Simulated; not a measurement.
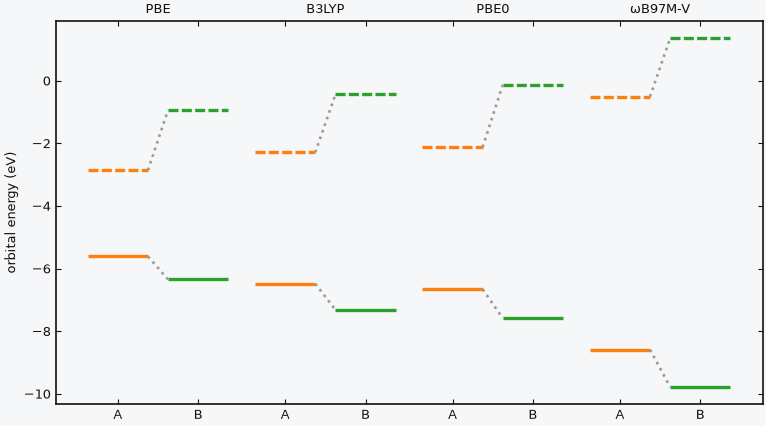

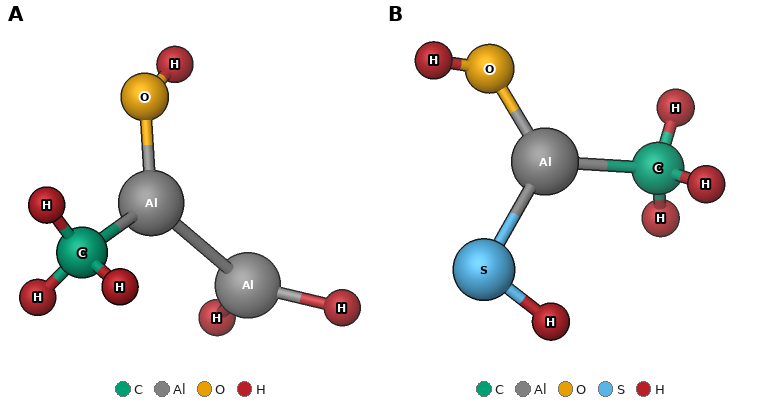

One change: A, CH₆Al₂O (SMILES [CH3][Al]([OH])[AlH2]), becomes B, CH₅AlOS (SMILES [CH3][Al]([OH])[SH]). AlH₂ on Al is replaced by SH. HOMO (solid) and LUMO (dashed) computed in def2-TZVPP at PBE0-D4/def2-TZVP geometries, both minima by their frequencies, gas phase. Empty levels above zero depend strongly on the basis.

What does the change do to HOMO and LUMO?

PBE: the HOMO falls by 0.73 eV, the LUMO rises by 1.92 eV, and the separation goes from 2.76 to 5.41 eV. B3LYP: the HOMO falls by 0.83 eV, the LUMO rises by 1.85 eV, and the separation goes from 4.20 to 6.88 eV. PBE0: the HOMO falls by 0.92 eV, the LUMO rises by 1.99 eV, and the separation goes from 4.54 to 7.45 eV. ωB97M-V: the HOMO falls by 1.19 eV, the LUMO rises by 1.87 eV, and the separation goes from 8.08 to 11.14 eV.

Do the functionals agree on the effect?

They agree on the direction for both levels; the HOMO shift lies between −1.19 and −0.73 eV and the LUMO shift between 1.85 and 1.99 eV, while the separations themselves differ by up to 5.7 eV between functionals.
